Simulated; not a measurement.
## What other settings do to the phonons of HgH2 (model cell, started as CdI2 type)

Aim: a phonon run on HgH2 (model cell, started as CdI2 type) at the usual settings, then tests of other inputs against it.

Program: an electronic-structure code. Level of theory: DFT PBE, scalar-relativistic, plane waves, PAW. Results are calculated unless marked as measured.

The structure was built from a prototype and need not be the compound's stable phase.

### 1. The structure

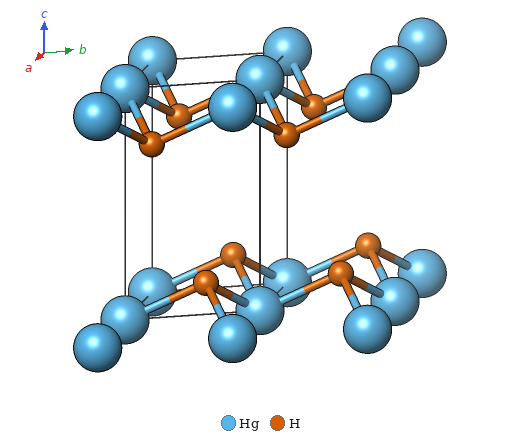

Start, viewed slightly off an axis; mercury blue, hydrogen orange. 2×2×1 cells are drawn. Bonds to atoms that aren't drawn are left out. Some periodic images of atoms are drawn too.

### 2. Modes at Γ

The cell comes from relaxations at this level that are not shown. The zone centre comes first: it holds the modes that light can see, as far as symmetry allows. No field response is asked, since the mesh shows no gap.

Contents of input.yaml:

```yaml
crystal:
  lattice:
    - [3.2683265306, 0.0, 0.0]
    - [-1.6341632653, 2.8304538034, 0.0]
    - [0.0, 0.0, 5.405765406]
  atoms:
    - { symbol: Hg, position: [0.0, 0.0, 0.0] }
    - { symbol: H, position: [0.3333333333, 0.6666666667, 0.1736023146] }
    - { symbol: H, position: [0.6666666667, 0.3333333333, 0.8263976854] }
kpoints:
  mp_grid: { grid: [12, 12, 8] }
hamiltonian:
  xc: pbe
scf:
  occupations: { method: methfessel_paxton, width: 0.15 }
output:
  eigenvalues: true
phonons:
  method: dfpt
```

The run is started by

```
dft run input.yaml --threads 4 --pin off --max-ram 7168MiB --backend cpu --events-out ev --progress --plain --runs-dir out
```

Numbers of over 12 decimals in the logs are rounded to 6 here.

Log:

```text
Engine: dft, x86_64-unknown-linux-gnu
Pseudopotentials: kind: paw
Pseudopotential: Hg, paw, valence charge 20, recommended cutoff 420 eV (normal), Hg.paw
Pseudopotential: H, paw, valence charge 1, recommended cutoff 420 eV (normal), H.paw
Functional definition: PBE
  parameter kappa = 0.804
  parameter beta = 0.066725
  exchange = pbe_x(kappa = kappa, mu = beta*pi^2/3)
  correlation = pbe_c(beta = beta)
Crystal: 3 atoms, lattice volume = 50.008 Å³
Basis set: ecut = 420 eV, 991 PW (Γ), exchange–correlation on 48×48×80 points (8 copies of the dense FFT grid, shifted against one another)
Bands: 15, of which v1, the nominal top of the filled ones, is band 11 counted from 1 (10 counted from 0)
Symmetry: 12 space group operations
k-points: 320 of 1152 (irreducible under 2 space group operations, time reversal used)
Non-local potential: Hg, projectors of the file, l = 0: 3, l = 1: 2, l = 2: 2, l = 3: 1
Non-local potential: H, projectors of the file, l = 0: 2, l = 1: 1
PAW form: soft (Blöchl's): semilocal exchange-correlation on the pseudo side does not see the compensation charge
PAW one-centre angular grid: Hg, 590 points (default); XC on 64 Gauss nodes
PAW one-centre angular grid: H, 110 points (default); XC on 64 Gauss nodes
Initial density: superposition of atomic densities (neutral atoms: chi_scale 0, normalization atom), corrected by the library's trained network
Initial wavefunctions: pseudopotential atomic-orbital guess
Functional: x = pbe(κ = 0.804, μ = 0.219515), c = pbe(β = 0.066725)
SCF iter   1: F=—  HF=-13843.138116 eV  |F-HF|=—  |Δ(HF+E_count)|=         —  Δρ=4.02e-3  dr2=5.81e-3  ethr=1.77e-3  ⟨swp⟩=5.3  Hψ=23290  notcnv=0
preconditioner: auto → none  [metal: Δε(μ)=0.046 eV  Ē_g=11.820 eV  σ=0.150 eV  W_gap=0.25  n_scr=10 (ndim 8)  ℏωp=19.6 eV  f_vac=0.304  D(μ)=0.37/eV (n_scr^D=0)  sad-step TF]
SCF iter   2: F=—  HF=-13843.137570 eV  |F-HF|=—  |Δ(HF+E_count)|=   5.46e-4  S|Δr|=    0.00e0  Δρ=2.02e-3  dr2=1.71e-3  ethr=2.64e-5  ⟨swp⟩=2.4  Hψ=9313  notcnv=0
SCF iter   3: F=—  HF=-13843.137289 eV  |F-HF|=—  |Δ(HF+E_count)|=   2.82e-4  S|Δr|=    0.00e0  Δρ=4.68e-4  dr2=1.08e-4  ethr=7.78e-6  ⟨swp⟩=2.3  Hψ=5906  notcnv=0
SCF iter   4: F=—  HF=-13843.137257 eV  |F-HF|=—  |Δ(HF+E_count)|=   3.21e-5  S|Δr|=    0.00e0  Δρ=9.82e-5  dr2=3.70e-6  ethr=4.92e-7  ⟨swp⟩=2.1  Hψ=7163  notcnv=0
SCF iter   5: F=—  HF=-13843.137262 eV  |F-HF|=—  |Δ(HF+E_count)|=   5.03e-6  S|Δr|=    0.00e0  Δρ=2.22e-5  dr2=1.24e-7  ethr=1.68e-8  ⟨swp⟩=2.0  Hψ=7862  notcnv=0
SCF iter   6: F=—  HF=-13843.137265 eV  |F-HF|=—  |Δ(HF+E_count)|=   2.90e-6  S|Δr|=    0.00e0  Δρ=3.32e-6  dr2=3.89e-9  ethr=5.66e-10  ⟨swp⟩=2.5  Hψ=7850  notcnv=0
SCF iter   7: F=—  HF=-13843.137265 eV  |F-HF|=—  |Δ(HF+E_count)|=   1.21e-9  S|Δr|=    0.00e0  Δρ=3.56e-7  dr2=5.63e-11  ethr=1.77e-11  ⟨swp⟩=2.0  Hψ=7377  notcnv=0
SCF iter   8: F=-13843.137265 eV  HF=-13843.137265 eV  |F-HF|=5.46e-12  |Δ(HF+E_count)|=  9.09e-12  S|Δr|=    0.00e0  Δρ=5.79e-8  dr2=1.71e-12  ethr=1.00e-12  ⟨swp⟩=5.9  Hψ=20143  notcnv=0
SCF 1 converged in 8 iterations: F = -13843.137265 eV  dr2 = 1.71e-12
  greatest PAW one-centre occupation: 1.000 electrons in one spin orbital (limit 2), on the Hg atom at site 0 (counted from 0), in its partial waves of l = 0
DFPT response loops at Γ: preconditioner auto → none (partly filled bands, converged f_vac=0.305); β = 0.50; Broyden in place of MSR1
SCF converged after 8 iterations
Stability not checked: this state was not tested for a lower state beside it, because cold or Methfessel-Paxton smearing, or corrected tetrahedra, fill the levels in a way that the test cannot read (fill_not_monotonic; see scf.lower_state_search)
Free energy (F): -13843.137265 eV
Harris-Foulkes:  -13843.137265 eV  (|F-HF|=5.46e-12)
Internal energy: -13843.136807 eV  (E = F + TS)
E sigma→0 (E₀):  -13843.137150 eV
Entropy (-TS):   -0.000457 eV (-0.152 meV/atom)
Fermi energy:    4.971415 eV
--- Per-component energies (eV) ---
  E_band       = -578.261342
  E_kinetic    = 627.256960
  E_local      = -4234.445776  (includes V_loc(G=0)·N_el)
  E_nonlocal   = 74.991304
  E_hartree    = 1839.405463
  E_xc         = -236.919786
  E_vxc        = -283.628137  (∫ρ·V_xc dr)
  E_paw        = -9944.725741  (= ΣΔE_a)
  E_vpaw       = -441.245813  (= ΣTr[D̂ρ^β])
  E_aug_tail   = -0.000908  (compensation charges beyond the density's cutoff)
  E_ewald      = -1968.698323
  E_smearing   = -0.000457  (= −TS)
  E_closure    = 0.000000  (closes the sum)
  Σ components = -13843.137265   (vs F -13843.137265, Δ=0.00e0)
--- Band table (eV; the first three rows and the last of 320) ---
  k-point 0: bands = [... 7 lower, -1.3246, -1.1053, -1.1053, 1.9928, 9.3076, 12.9025, 13.8901, 18.1076]
  k-point 1: bands = [... 7 lower, -1.3103, -1.1055, -1.1055, 1.9168, 9.4662, 12.8700, 13.9875, 18.1321]
  k-point 2: bands = [... 7 lower, -1.2737, -1.1059, -1.1059, 1.7376, 9.8589, 12.7790, 14.3043, 18.1926]
  k-point 319: bands = [... 7 lower, -1.4228, -1.0617, 1.0609, 4.8747, 5.8515, 9.0381, 11.6986, 12.7425]
--- Phonons (Γ-DFPT): 4 representative perturbations + reference, on 320 of 1152 k-points (Σ response iterations 14) ---
  k mesh reduced under 2 symmetry operations, with k and −k counted as one. Each operation leaves every solved perturbation unchanged. A smaller set is not used because it would not reduce the number of displacements times k-points to solve
  ASR residual: 3.514e-5 → 0.000e0 eV/Å²; symmetrization residual: 9.145e-7 eV/Å²
  ASR residual per site (eV/Å²): 3.51e-5 1.51e-6 1.51e-6
  Γ frequencies (cm⁻¹): -634.26 -634.26 -329.01 -329.01 0.00 0.00 0.00 683.88 898.81
  non-analytic LO–TO correction: not included (Born effective charges unavailable; polar crystals: no LO–TO splitting at Γ)
```

Run time: 15 s. Hardware: 4 threads of Intel Xeon Platinum 8488C (Sapphire Rapids), shared host; peak memory 0.87 GiB; 56 s of CPU time.

Reading the cycles: dr2 is the Hartree energy of the density residual (eV), the measure of convergence; HF is the Harris–Foulkes estimate of the energy, which meets the free energy F at convergence.

Numbers from this step:

```
volume per atom                                         : 16.67 Å³
gap on the k-mesh                                       : 0 eV
sum-rule residual before enforcement                    : 3.51e-5 eV/Å²
point group                                             : -3m
highest optical mode at the zone centre (no LO-TO term) : 898.8 cm⁻¹
lowest optical zone-centre mode                         : -634.3 cm⁻¹
```

Patterns of degenerate modes are one choice out of their space. Modes at Γ, with each element's share of the kinetic energy (negative means imaginary):

```csv
mode,frequency (cm⁻¹),symmetry,Hg %,H %
1,-634.3,Eg,0,100
2,-634.3,Eg,0,100
3,-329.0,Eu,1,99
4,-329.0,Eu,1,99
5,0.0,acoustic,99,1
6,0.0,acoustic,99,1
7,0.0,acoustic,99,1
8,683.9,A2u,1,99
9,898.8,A1g,0,100
```

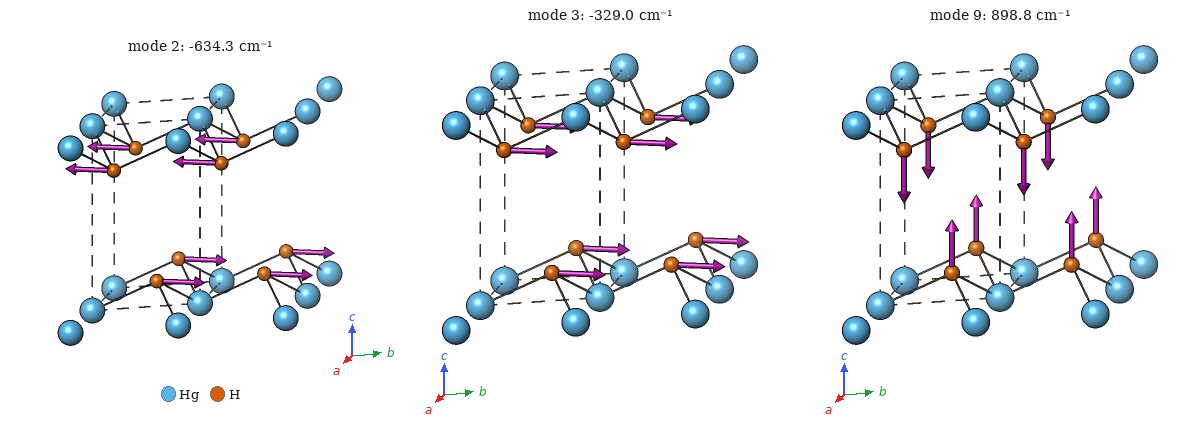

Displacement patterns of modes 2, 3 and 9 at Γ; arrows are exaggerated. Bonds to atoms that aren't drawn are left out. 2×2×1 cells are drawn. Some periodic images of atoms are drawn too.

Before it was imposed, the acoustic sum rule was missed by 3.5e-5 eV/Å². Small misses are needed for a sound result but don't prove that mesh and cutoff are converged. The lowest optical mode is imaginary, 634.3i cm⁻¹, so the energy falls along it.

### 3. Response at finite wavevector

Stability and thermal properties need the whole zone. Linear response on a 3×3×2 q mesh gives force constants as far as a supercell of that size would.

input.yaml: that of step 2 with these lines changed.

```diff
@@ -19 +19,9 @@
   method: dfpt
+  qmesh: [3, 3, 2]
+  temperatures: { t_max: 1000, t_step: 50 }
+  qpath:
+    path:
+      - [[0.0, 0.0, 0.0], [0.5, 0.0, 0.0], [0.33333333, 0.33333333, 0.0], [0.0, 0.0, 0.0], [0.0, 0.0, 0.5], [0.5, 0.0, 0.5], [0.33333333, 0.33333333, 0.5], [0.0, 0.0, 0.5]]
+      - [[0.5, 0.0, 0.5], [0.5, 0.0, 0.0]]
+      - [[0.33333333, 0.33333333, 0.5], [0.33333333, 0.33333333, 0.0]]
+    npoints: 10
```

Log:

```text
Warning: phonons: the dynamical matrix that this run interpolates holds no multipole term above the dipole-dipole one, and a site of this crystal is no centre of inversion, so its interpolated transverse optical and acoustic branches and sound speeds can stay off near Gamma, and the density of states and the thermodynamics with them. What a run solves at a wave vector of phonons.qpoints, Gamma apart, where the deck admits one, is free of this, and under fd what a larger phonons.supercell samples
[...]
Crystal: 3 atoms, lattice volume = 50.008 Å³
Basis set: ecut = 420 eV, 991 PW (Γ), exchange–correlation on 48×48×80 points (8 copies of the dense FFT grid, shifted against one another)
Bands: 15, of which v1, the nominal top of the filled ones, is band 11 counted from 1 (10 counted from 0)
Symmetry: 12 space group operations
k-points: 131 of 1152
[...]
SCF iter   1: F=—  HF=-13843.138120 eV  |F-HF|=—  |Δ(HF+E_count)|=         —  Δρ=4.02e-3  dr2=5.81e-3  ethr=1.77e-3  ⟨swp⟩=5.3  Hψ=9560  notcnv=0
[...]
SCF iter   8: F=-13843.137265 eV  HF=-13843.137265 eV  |F-HF|=1.09e-11  |Δ(HF+E_count)|=  9.09e-12  S|Δr|=    0.00e0  Δρ=5.57e-8  dr2=1.57e-12  ethr=1.00e-12  ⟨swp⟩=5.8  Hψ=8235  notcnv=0
SCF 1 converged in 8 iterations: F = -13843.137265 eV  dr2 = 1.57e-12
[...]
iter 1 solved again at ethr=3.50e-8 eV; its pass at ethr=3.10e-3 eV (dr2=7.70e-6 eV) is discarded
SCF iter   1: F=—  HF=-13843.137262 eV  |F-HF|=—  |Δ(HF+E_count)|=         —  Δρ=3.14e-7  dr2=8.89e-11  ethr=3.50e-8  ⟨swp⟩=3.9  Hψ=15085  notcnv=0
eigensolver tolerance schedule: the retry pair's looser diagonalisation over-reported the residual by 86591.57 of it (diagonalisation noise at 43.71 of the residual, at the tolerance the schedule requests for it); recorded, not acted on — ethr = c·dr2/N_el stays at c = 1.0e-1
[...]
SCF iter   2: F=—  HF=-13843.137265 eV  |F-HF|=—  |Δ(HF+E_count)|=   2.05e-6  S|Δr|=    0.00e0  Δρ=3.82e-7  dr2=1.16e-10  ethr=1.00e-12  ⟨swp⟩=3.6  Hψ=4993  notcnv=0
[...]
SCF iter   4: F=-13843.137265 eV  HF=-13843.137265 eV  |F-HF|=1.82e-12  |Δ(HF+E_count)|=  7.28e-12  S|Δr|=    0.00e0  Δρ=1.11e-7  dr2=9.76e-12  ethr=1.00e-12  ⟨swp⟩=1.2  Hψ=4763  notcnv=0
SCF 2 converged in 4 iterations: F = -13843.137265 eV  dr2 = 9.76e-12
phonons: the bands overlap, so this run is a metal and interpolates without the dipole-dipole term. If the crystal is really an insulator or semiconductor, its LO-TO splitting is missing
NSCF: frozen V_eff on 131 k-points
WARN: eigensolver did not converge (k=5): 1 band(s) unlocked after 20 sweeps at ethr=1.41e-12 eV (storage-precision floor; scheduled 1.00e-12 eV) (lowest unlocked band 14, counted from 0; max residual 3.54e-6 eV among the unlocked bands, 3.54e-6 eV over every band; other slots of this pass that fall short are told together in one closing line; warning suppressed until the next SCF loop or pass starts)
WARN: eigensolver did not converge in 4 slots of this pass, the one above among them; of largest residual over every band (k=12): 1 band(s) unlocked (lowest unlocked band 14, counted from 0; max residual 1.16e-5 eV among the unlocked bands, 1.16e-5 eV over every band); of lowest unlocked band (k=5): band 14
[...]
DFPT response loops at q = (0, 0, 0) (fractional): preconditioner auto → none (partly filled bands, converged f_vac=0.305); β = 0.50; Broyden in place of MSR1
[...]
WARN: phonons: 18 modes above zero would be rigid motions if what is in doubt were free, and are counted in the zero-point energy, free energy, entropy and heat capacity. With what each adds to F at 1000 K, by the weight of its row in the mesh: 0.37 cm⁻¹ (-0.000 eV; rigid weight 1.000, of which rotation 0.000), 0.37 cm⁻¹ (-0.000 eV; rigid weight 1.000, of which rotation 0.000), 0.65 cm⁻¹ (-0.000 eV; rigid weight 1.000, of which rotation 0.000), 0.65 cm⁻¹ (-0.000 eV; rigid weight 1.000, of which rotation 0.000), 0.76 cm⁻¹ (-0.000 eV; rigid weight 1.000, of which rotation 0.000), 0.76 cm⁻¹ (-0.000 eV; [rest of the remark cut]
SCF converged after 8 iterations
[...]
Free energy (F): -13843.137265 eV
[...]
Internal energy: -13843.136807 eV  (E = F + TS)
E sigma→0 (E₀):  -13843.137150 eV
Entropy (-TS):   -0.000457 eV (-0.152 meV/atom)
Fermi energy:    4.971414 eV
[...]
--- Band table (eV; the first three rows and the last of 131) ---
  k-point 0: bands = [... 7 lower, -1.3246, -1.1053, -1.1053, 1.9928, 9.3076, 12.9025, 13.8901, 18.1076]
  k-point 1: bands = [... 7 lower, -1.3103, -1.1055, -1.1055, 1.9168, 9.4662, 12.8700, 13.9875, 18.1321]
  k-point 2: bands = [... 7 lower, -1.2737, -1.1059, -1.1059, 1.7376, 9.8589, 12.7790, 14.3043, 18.1926]
  k-point 130: bands = [... 7 lower, -1.5604, -1.1350, 3.7531, 3.7531, 4.1485, 10.1537, 10.8004, 10.8004]
--- Phonons (Γ-DFPT): 4 representative perturbations + reference (Σ response iterations 14) ---
  ASR residual: 3.384e-5 → 0.000e0 eV/Å²; symmetrization residual: 4.401e-7 eV/Å²
  ASR residual per site (eV/Å²): 3.38e-5 2.33e-6 2.33e-6
  Γ frequencies (cm⁻¹): -634.26 -634.26 -329.01 -329.01 0.00 0.00 0.00 683.88 898.81
--- Phonons (arbitrary-q DFPT): 6 irreducible q on the 3×3×2 mesh ---
  q = [0.0000, 0.0000, 0.0000] (star 1, of the zone-centre solve; hermiticity 2.56e-7, symmetrization 2.67e-13): -634.26 -634.26 -329.01 -329.01 -0.00 0.00 0.00 683.88 898.81
  q = [0.0000, 0.0000, -0.5000] (star 1, 4 solved perturbations in 902 linear systems a pass and spin channel, the states on 320 of 1152 k-point pairs; hermiticity 1.07e-7, symmetrization 2.79e-12): -646.45 -646.45 -330.05 -330.05 0.72 0.72 7.45 709.39 885.74
  q = [0.0000, 0.3333, 0.0000] (star 6, 6 solved perturbations on 624 of 1152 k-point pairs; hermiticity 1.89e-7, symmetrization 7.18e-13): -841.47 -40.49 35.95 87.40 302.30 401.32 684.49 753.34 859.19
[...]
sum rule: each row above includes the acoustic sum rule's correction from the zone centre's row sums; it moved no ω² by more than (0.79 cm⁻¹)²
  mesh force constants: q→R imaginary residual 1.52e-16; ASR residual 3.384e-5 → 0.000e0 eV/Å²; symmetrization residual 8.882e-16 eV/Å²
  interpolated dispersion: 93 rows × 9 modes
  density of states and harmonic sums: on the 24×24×12 q-mesh, interpolated from the force constants of a 3×3×2 supercell (no non-analytic term)
  largest difference from the sums on the solved wave vectors: F 7.88e-2 eV, S 9.44e-5 and C_V 3.49e-5 eV/K
  zero-point energy: 0.178587 eV/cell   skipped modes (ω ≤ 0): 1648, of them read as no rigid motion or as one in doubt: 1645 (2.429e0 modes/cell left out, lowest -906.94 cm⁻¹)   rigid motions above zero, counted: 18   left out of the sums: 2.70e-1 of the cell's modes: C_V's classical limit lies that fraction below 3 k_B per atom; for a crystal, a wire or a layer, F and S can be off by more, and a phonons.interpolated_qmesh denser along its periods is the remedy for the sampling
```

Wall time 2.3 min (4 threads); peak memory 1.3 GiB; 8.8 min of CPU time.

Numbers from this step:

```
sum-rule residual before enforcement                    : 3.38e-5 eV/Å²
lowest frequency on the path                            : -906.9 cm⁻¹
highest frequency on the path or at a solved wavevector : 903.5 cm⁻¹
lowest mode on the q mesh (acoustic modes at Γ apart)   : -841.5 cm⁻¹
```

Frequencies (cm⁻¹) solved at each irreducible wavevector; negative means imaginary. Frequencies by wavevector, by row:

```csv
q in reciprocal lattice units,star,mode 1,mode 2,mode 3,mode 4,mode 5,mode 6,mode 7,mode 8,mode 9
0 0 0,1,-634.3,-634.3,-329,-329,0,0,0,683.9,898.8
0 0 -0.5,1,-646.5,-646.5,-330.1,-330.1,0.7,0.7,7.5,709.4,885.7
0 0.3333 0,6,-841.5,-40.5,36,87.4,302.3,401.3,684.5,753.3,859.2
0 0.3333 -0.5,6,-839.4,-38.8,36,87,301.8,400.2,685.4,757.1,857
0.3333 0.3333 0,2,-390.6,-390.6,-55.5,103.7,103.7,548.6,627.7,844,844
0.3333 0.3333 -0.5,2,-403.1,-403.1,-55.7,102.2,102.2,546.9,627.4,844.4,844.4
```

Symmetry leaves 6 wavevectors to solve. The lowest mode among them, the acoustic zeros apart, lies at q = (0, 0.333, 0) and is imaginary, 841.5i cm⁻¹, so the energy falls along it. Between them the interpolated path dips to 907i cm⁻¹.

### 4. Test: finite displacements in the unit cell alone

The change under test: finite displacements in the unit cell alone. Against the base run the input also has a cap on SCF iterations.

input.yaml, the sections that differ from step 3:

```yaml
scf:
  occupations: { method: methfessel_paxton, width: 0.15 }
  max_iter: 60
phonons:
  method: fd
# crystal, kpoints, hamiltonian, output: as in step 3
```

Log:

```text
Error: invalid value for `phonons.supercell`: required by the finite-displacement method on a deck with neither qmesh nor qpoints — the diagonal repeat sets the real-space truncation of the force constants; set supercell: [n1, n2, n3], or qmesh: [n1, n2, n3] to solve the wavevectors of that mesh each in its own smallest supercell, or method: dfpt for the supercell-free response
```

Elapsed: 0.02 s, on 4 threads; peak memory 0.044 GiB.

The input was rejected at the start.

The program's message: “Error: invalid value for `phonons.supercell`: required by the finite-displacement method on a deck with neither qmesh nor qpoints — the diagonal repeat sets the real-space truncation of the force cons …”

The fault put into the input: finite displacements without a supercell.

[end of part 1 of 2]

[Logs are printed without paths, hosts, clocks, repeated set-up lines and the standing remarks that a program may print on its own settings, such as how far it seeks lower states.]

[Hosts, paths, dates, database ids (printed as entryN), source tags and the programs' standing remarks are cut or masked in the printed files.]
